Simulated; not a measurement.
# Run report: InH3O3, geometry relaxation

- system: InH3O3
- method: RHF/def2-SVP

It belongs to a series of runs on one base structure; here: start relaxed. Figures and captions count atoms from 1; the log counts them from 0 in places.

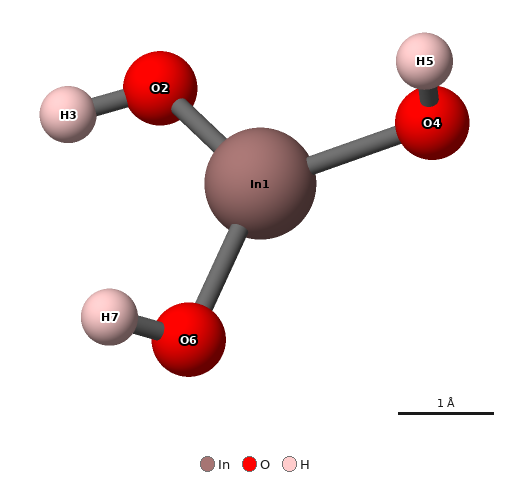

**Figure 1.** The input geometry (ball-and-stick view, seen at a tilt; atoms are numbered from 1 in the order of the input). Sticks mark near contacts.

The input
```yaml
crystal:
  periodic: [false, false, false]
  atoms:
    - { symbol: In, position_ang: [0.0, 0.0, 0.0] }
    - { symbol: O, position_ang: [0.0, 0.0, 1.99] }
    - { symbol: H, position_ang: [-0.9095, -0.2814, 2.3271] }
    - { symbol: O, position_ang: [1.7233, 0.0, -0.995] }
    - { symbol: H, position_ang: [2.0232, -0.9519, -1.1499] }
    - { symbol: O, position_ang: [-1.7233, 0.0, -0.995] }
    - { symbol: H, position_ang: [-2.233, -0.8467, -0.7865] }
basis:
  gaussian: { orbitals: def2-SVP }
hamiltonian:
  xc: hf
relax:
  f_tol: 0.02
  max_steps: 40
```

Run on 1 thread of Intel Xeon (Granite Rapids), 32 GiB of memory available, shared host.

Launch command:
```bash
dft run input.yaml --threads 1 --pin off --max-ram 2048MiB --backend cpu --events-out ev --progress --plain --runs-dir out
```

Output
```
The last accepted step is kept in [file] (removed where the run ends without a failure and the disk answers)
Engine: dft, x86_64-unknown-linux-gnu
Functional definition: HF
  exchange = exact_x
  correlation = 0
951 factors; integrals over basis functions are off by at most 2.7e-4 eV
mean field evaluation 1: about -11295.9752 eV, gradient 5.8e1 eV
mean field evaluation 2: about -11296.0731 eV, gradient 5.8e1 eV
mean field evaluation 4: about -11302.4561 eV, gradient 2.4e0 eV
mean field evaluation 8: about -11302.4970 eV, gradient 1.7e-1 eV
mean field -11302.49712898 eV, -415.3591083824 hartree, gradient 2.8e-5 eV, S^2 0.000000; 0 other end points of the search recorded, 0 dependent functions left out
the calculation of the forces begins
reference -11302.49712898 eV, -415.3591083824 hartree; 24, 24 occupied and 59, 59 virtual orbitals, 951 factors
relax step   1: F+E_penalty+E_count = -11302.49712898 eV  Δ(F+E_penalty+E_count) = +0.000e0 eV  max|allowed force component| = 3.098e0 eV/Å  Δτ_max = 0.0000 Å  (36 SCF iters, accepted)
these checks for a lower state are left out or cut short: starts, cluster_reference, orbital_swaps, neighbouring_geometries, increment
951 factors; integrals over basis functions are off by at most 2.6e-4 eV
mean field evaluation 16: about -11302.6805 eV, gradient 9.5e-1 eV
mean field -11302.68253304 eV, -415.3659218558 hartree, gradient 9.3e-6 eV, S^2 0.000000; 0 other end points of the search recorded, 0 dependent functions left out
the calculation of the forces begins
reference -11302.68253304 eV, -415.3659218558 hartree; 24, 24 occupied and 59, 59 virtual orbitals, 951 factors
relax step   2: F+E_penalty+E_count = -11302.68253304 eV  Δ(F+E_penalty+E_count) = -1.854e-1 eV  max|allowed force component| = 3.674e0 eV/Å  Δτ_max = 0.1982 Å  (44 SCF iters, accepted)
these checks for a lower state are left out or cut short: starts, cluster_reference, orbital_swaps, neighbouring_geometries, increment
951 factors; integrals over basis functions are off by at most 2.2e-4 eV
mean field -11302.96762297 eV, -415.3763987177 hartree, gradient 9.1e-6 eV, S^2 0.000000; 0 other end points of the search recorded, 0 dependent functions left out
the calculation of the forces begins
reference -11302.96762297 eV, -415.3763987177 hartree; 24, 24 occupied and 59, 59 virtual orbitals, 951 factors
relax step   3: F+E_penalty+E_count = -11302.96762297 eV  Δ(F+E_penalty+E_count) = -2.851e-1 eV  max|allowed force component| = 3.410e-1 eV/Å  Δτ_max = 0.2000 Å  (37 SCF iters, accepted)
these checks for a lower state are left out or cut short: starts, cluster_reference, orbital_swaps, neighbouring_geometries, increment
951 factors; integrals over basis functions are off by at most 2.9e-4 eV
mean field evaluation 32: about -11301.8631 eV, gradient 1.9e1 eV
mean field -11303.02457922 eV, -415.3784918212 hartree, gradient 8.6e-6 eV, S^2 0.000000; 0 other end points of the search recorded, 0 dependent functions left out
the calculation of the forces begins
reference -11303.02457922 eV, -415.3784918212 hartree; 24, 24 occupied and 59, 59 virtual orbitals, 951 factors
relax step   4: F+E_penalty+E_count = -11303.02457922 eV  Δ(F+E_penalty+E_count) = -5.696e-2 eV  max|allowed force component| = 1.419e-1 eV/Å  Δτ_max = 0.2000 Å  (43 SCF iters, accepted)
these checks for a lower state are left out or cut short: starts, cluster_reference, orbital_swaps, neighbouring_geometries, increment
951 factors; integrals over basis functions are off by at most 2.4e-4 eV
mean field -11303.03503485 eV, -415.3788760586 hartree, gradient 1.9e-5 eV, S^2 0.000000; 0 other end points of the search recorded, 0 dependent functions left out
the calculation of the forces begins
reference -11303.03503485 eV, -415.3788760586 hartree; 24, 24 occupied and 59, 59 virtual orbitals, 951 factors
relax step   5: F+E_penalty+E_count = -11303.03503485 eV  Δ(F+E_penalty+E_count) = -1.046e-2 eV  max|allowed force component| = 5.276e-1 eV/Å  Δτ_max = 0.1257 Å  (30 SCF iters, accepted)
these checks for a lower state are left out or cut short: starts, cluster_reference, orbital_swaps, neighbouring_geometries, increment
951 factors; integrals over basis functions are off by at most 4.1e-4 eV
mean field -11303.08419325 eV, -415.3806825965 hartree, gradient 2.0e-5 eV, S^2 0.000000; 0 other end points of the search recorded, 0 dependent functions left out
the calculation of the forces begins
reference -11303.08419325 eV, -415.3806825965 hartree; 24, 24 occupied and 59, 59 virtual orbitals, 951 factors
relax step   6: F+E_penalty+E_count = -11303.08419325 eV  Δ(F+E_penalty+E_count) = -4.916e-2 eV  max|allowed force component| = 8.577e-2 eV/Å  Δτ_max = 0.2000 Å  (30 SCF iters, accepted)
these checks for a lower state are left out or cut short: starts, cluster_reference, orbital_swaps, neighbouring_geometries, increment
951 factors; integrals over basis functions are off by at most 5.5e-4 eV
mean field -11303.09255858 eV, -415.3809900164 hartree, gradient 1.7e-5 eV, S^2 0.000000; 0 other end points of the search recorded, 0 dependent functions left out
the calculation of the forces begins
reference -11303.09255858 eV, -415.3809900164 hartree; 24, 24 occupied and 59, 59 virtual orbitals, 951 factors
relax step   7: F+E_penalty+E_count = -11303.09255858 eV  Δ(F+E_penalty+E_count) = -8.365e-3 eV  max|allowed force component| = 4.166e-2 eV/Å  Δτ_max = 0.1551 Å  (30 SCF iters, accepted)
these checks for a lower state are left out or cut short: starts, cluster_reference, orbital_swaps, neighbouring_geometries, increment
951 factors; integrals over basis functions are off by at most 5.6e-4 eV
mean field evaluation 64: about -11303.0937 eV, gradient 3.0e-5 eV
mean field -11303.09370876 eV, -415.3810322850 hartree, gradient 3.0e-5 eV, S^2 0.000000; 0 other end points of the search recorded, 0 dependent functions left out
the calculation of the forces begins
reference -11303.09370876 eV, -415.3810322850 hartree; 24, 24 occupied and 59, 59 virtual orbitals, 951 factors
relax step   8: F+E_penalty+E_count = -11303.09370876 eV  Δ(F+E_penalty+E_count) = -1.150e-3 eV  max|allowed force component| = 5.788e-3 eV/Å  Δτ_max = 0.0378 Å  (24 SCF iters, accepted)
```

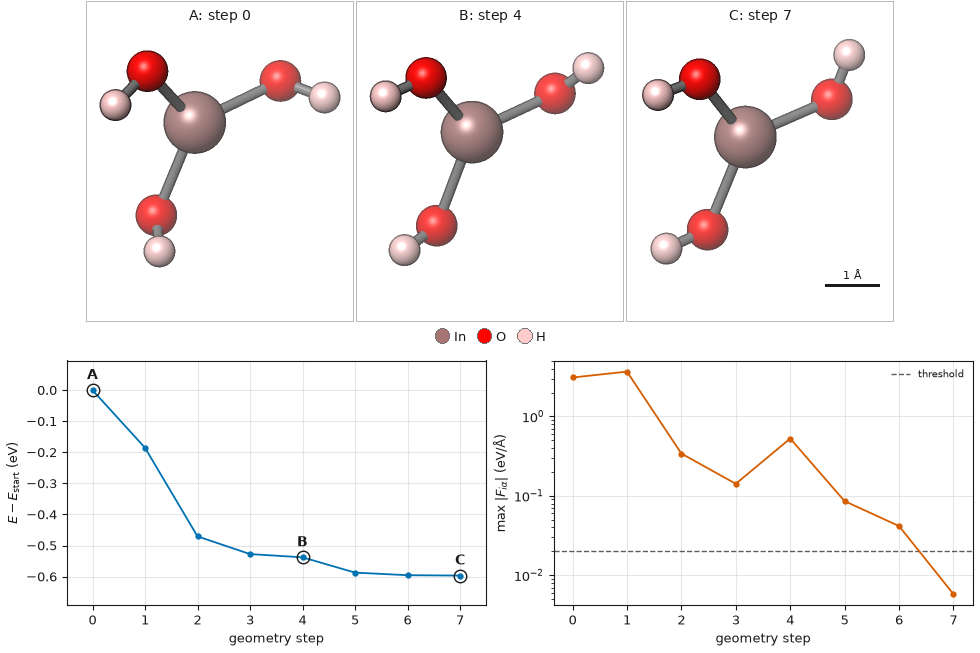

**Figure 2.** Frames of the relaxation (ball-and-stick view, seen at a tilt) above the curves, on which the letters mark them (the first geometry is step 0 here and step 1 in the log).

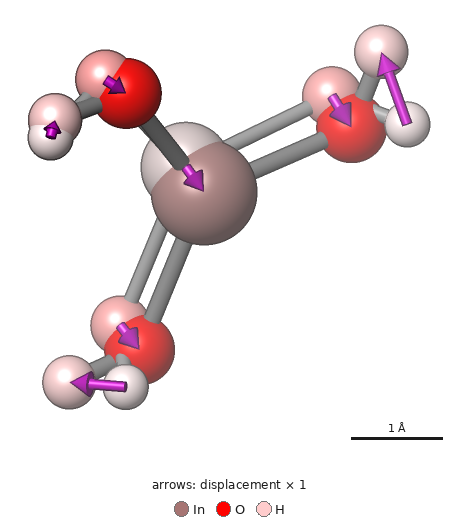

**Figure 3.** Start (faint) and end (solid) with the displacements as pink arrows, at true length (ball-and-stick view, seen at a tilt). The two geometries are laid on each other by the best rigid fit. The energy falls by 0.597 eV in 7 geometry steps. The largest force component goes from 3.1 to 0.0058 eV/Å. The largest move after the best rigid fit is that of H5, 0.85 Å. By element the largest moves are H 0.85 Å, O 0.42 Å, In 0.35 Å. Distances before and after: O2–H3 1.010 → 0.943 Å, In1–O4 1.990 → 1.964 Å, In1–O6 1.990 → 1.969 Å, In1–O2 1.990 → 1.977 Å. Among the angles that change: In1–O2–H3 109.5° → 121.1°, In1–O6–H7 109.5° → 120.1°, In1–O4–H5 109.5° → 118.0°. (Atoms are counted from 1 in the order of the input.)

```
951 factors; integrals over basis functions are off by at most 5.6e-4 eV
mean field -11303.09370876 eV, -415.3810322850 hartree, gradient 3.0e-5 eV, S^2 0.000000; 1 other end points of the search recorded, 0 dependent functions left out
the calculation of the forces begins
reference -11303.09370876 eV, -415.3810322850 hartree; 24, 24 occupied and 59, 59 virtual orbitals, 951 factors
Total energy: -11303.09370876 eV, -415.3810322850 hartree
Atom 0 at    -0.072232    -0.306338    -0.155048 Å, force     0.000327     0.003295    -0.000648 eV/Å
Atom 1 at     0.049853    -0.214991     1.815582 Å, force     0.004855    -0.001975    -0.001092 eV/Å
Atom 2 at    -0.726573    -0.180691     2.350516 Å, force    -0.004167     0.000187     0.001397 eV/Å
Atom 3 at     1.604749    -0.366861    -1.174939 Å, force    -0.002674    -0.002571    -0.005788 eV/Å
Atom 4 at     2.416898    -0.356087    -0.693066 Å, force    -0.000928     0.002020     0.005610 eV/Å
Atom 5 at    -1.790006    -0.335216    -1.116353 Å, force     0.003618    -0.003365    -0.003100 eV/Å
Atom 6 at    -2.601989    -0.319815    -0.635992 Å, force    -0.001031     0.002409     0.003622 eV/Å
Dipole moment:    -0.299918     0.018858     0.496537 e Å
```

Trajectory as extended XYZ (Å, eV, eV/Å), 8 frames, from step=1 to step=8
```
7
Properties=species:S:1:pos:R:3:forces:R:3 step=1 energy=-11302.49713
In    0.0000    0.0000    0.0000    0.3660   0.3097  -0.0213
O     0.0000    0.0000    1.9900   -3.0328  -1.0613   0.6426
H    -0.9095   -0.2814    2.3271    2.8705   0.9988  -0.7626
O     1.7233    0.0000   -0.9950    0.6016  -3.0983  -0.2738
H     2.0232   -0.9519   -1.1499   -0.6809   3.0146   0.3493
O    -1.7233    0.0000   -0.9950   -1.4153  -2.8823   0.8641
H    -2.2330   -0.8467   -0.7865    1.2909   2.7188  -0.7984
7
Properties=species:S:1:pos:R:3:forces:R:3 step=2 energy=-11302.68253
In    0.0165   -0.0985   -0.0183    0.1139   0.0182  -0.1431
O    -0.0078   -0.1857    1.9661   -3.6737   0.3691   1.2402
H    -0.9532   -0.0915    2.3629    3.6149  -0.3564  -1.3797
O     1.7444   -0.0022   -0.9938    0.3062  -1.3208  -0.1064
H     2.1741   -0.8509   -1.1870   -0.5640   1.3066   0.2575
O    -1.7120   -0.0905   -1.0101   -1.2648  -1.6376   0.7852
H    -2.3812   -0.7607   -0.7291    1.4674   1.6209  -0.6537
7
Properties=species:S:1:pos:R:3:forces:R:3 step=3 energy=-11302.96762
In   -0.0239   -0.2371   -0.0828    0.0446   0.3151   0.3324
O    -0.0282   -0.2038    1.8941    0.0615  -0.1105  -0.0532
H    -0.8340   -0.0746    2.3654   -0.0711  -0.0107   0.0403
O     1.7072   -0.0099   -0.9755    0.2197  -0.3385  -0.1857
H     2.2863   -0.7543   -1.0720   -0.0828   0.2385   0.0309
O    -1.7293   -0.1954   -1.0565   -0.3410  -0.2593  -0.0790
H    -2.4975   -0.6050   -0.6819    0.1691   0.1655  -0.0856
7
Properties=species:S:1:pos:R:3:forces:R:3 step=4 energy=-11303.02458
In   -0.0422   -0.1771   -0.1109    0.0361  -0.1419   0.0101
O     0.0014   -0.2249    1.8625    0.0060   0.0513   0.0297
H    -0.7906   -0.1264    2.3658   -0.0069  -0.0251   0.0065
O     1.6612   -0.0693   -1.0889   -0.1133  -0.0118  -0.1009
H     2.3484   -0.6859   -0.8946    0.0593   0.0457   0.0842
O    -1.7401   -0.3296   -1.0980   -0.0428   0.0505  -0.0384
H    -2.5574   -0.4668   -0.6452    0.0615   0.0313   0.0089
7
Properties=species:S:1:pos:R:3:forces:R:3 step=5 energy=-11303.03504
In   -0.0466   -0.2175   -0.0919   -0.1701   0.1097  -0.2576
O     0.0176   -0.1703    1.8859    0.2965  -0.0615  -0.3350
H    -0.7780   -0.1729    2.3833   -0.2907   0.0060   0.1922
O     1.6063   -0.1534   -1.1645   -0.4844   0.0835  -0.0145
H     2.3463   -0.6200   -0.8301    0.4931  -0.1322   0.1620
O    -1.7409   -0.2596   -1.1283    0.5276   0.0285   0.1443
H    -2.5239   -0.4864   -0.6636   -0.3720  -0.0340   0.1086
7
Properties=species:S:1:pos:R:3:forces:R:3 step=6 energy=-11303.08419
In   -0.0706   -0.2450   -0.1528    0.0194  -0.0294   0.0858
O     0.0490   -0.1890    1.8214    0.0409  -0.0200  -0.0735
H    -0.7280   -0.1901    2.3554   -0.0429   0.0111   0.0238
O     1.6078   -0.2824   -1.1712    0.0576  -0.0599   0.0072
H     2.4069   -0.4765   -0.7046   -0.0519   0.0748  -0.0190
O    -1.7871   -0.2837   -1.1124   -0.0692  -0.0137  -0.0184
H    -2.5973   -0.4133   -0.6450    0.0461   0.0371  -0.0059
7
Properties=species:S:1:pos:R:3:forces:R:3 step=7 energy=-11303.09256
In   -0.0750   -0.3065   -0.1539   -0.0087  -0.0386  -0.0417
O     0.0565   -0.2163    1.8150   -0.0107   0.0105   0.0241
H    -0.7177   -0.1859    2.3535    0.0016   0.0050   0.0030
O     1.6022   -0.4044   -1.1716    0.0030   0.0404   0.0135
H     2.4091   -0.3224   -0.6874    0.0077  -0.0223  -0.0118
O    -1.7901   -0.3285   -1.1208    0.0060   0.0009   0.0093
H    -2.6044   -0.3160   -0.6442    0.0012   0.0041   0.0036
7
Properties=species:S:1:pos:R:3:forces:R:3 step=8 energy=-11303.09371
In   -0.0722   -0.3063   -0.1550    0.0003   0.0033  -0.0006
O     0.0499   -0.2150    1.8156    0.0049  -0.0020  -0.0011
H    -0.7266   -0.1807    2.3505   -0.0042   0.0002   0.0014
O     1.6047   -0.3669   -1.1749   -0.0027  -0.0026  -0.0058
H     2.4169   -0.3561   -0.6931   -0.0009   0.0020   0.0056
O    -1.7900   -0.3352   -1.1164    0.0036  -0.0034  -0.0031
H    -2.6020   -0.3198   -0.6360   -0.0010   0.0024   0.0036
```

Summary

```csv
quantity,value
outcome,converged
total energy,−11303.0937 eV
mean-field energy,−11303.0937 eV
largest force (length of the vector) at the end,0.007 eV/Å
wall time,10 s
peak memory,0.17 GiB
```
